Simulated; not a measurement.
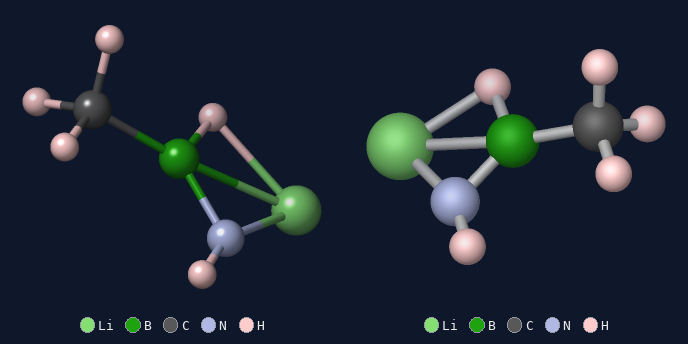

Simulated data, not a measurement (program: the program).

Both panels show the same species.

Question: What is the molecular formula?

Answer: CH₅BLiN, 9 atoms: 1 carbon, 5 hydrogen, 1 boron, 1 lithium and 1 nitrogen.

Question: What is the point group of this geometry?

Answer: Cs.

Question: How many atoms are distinct by symmetry?

Answer: 8: 1 Li, 1 B, 1 C, 1 N, 2 H, 1 H, 1 H, 1 H.

Question: Count the bonded pairs by element.

Answer: 3 C–H, 1 B–Li, 1 Li–H, 1 C–B, 1 N–H, 1 Li–N, 1 B–H, 1 B–N. Sticks follow a distance rule.

Timing: a run of the PBE0-D4/def2-TZVP calculation behind this (9 atoms in its input) took 34 s (wall time) on 2 threads of Intel Xeon at 2.5 GHz. The host was shared, and the program was a development build.
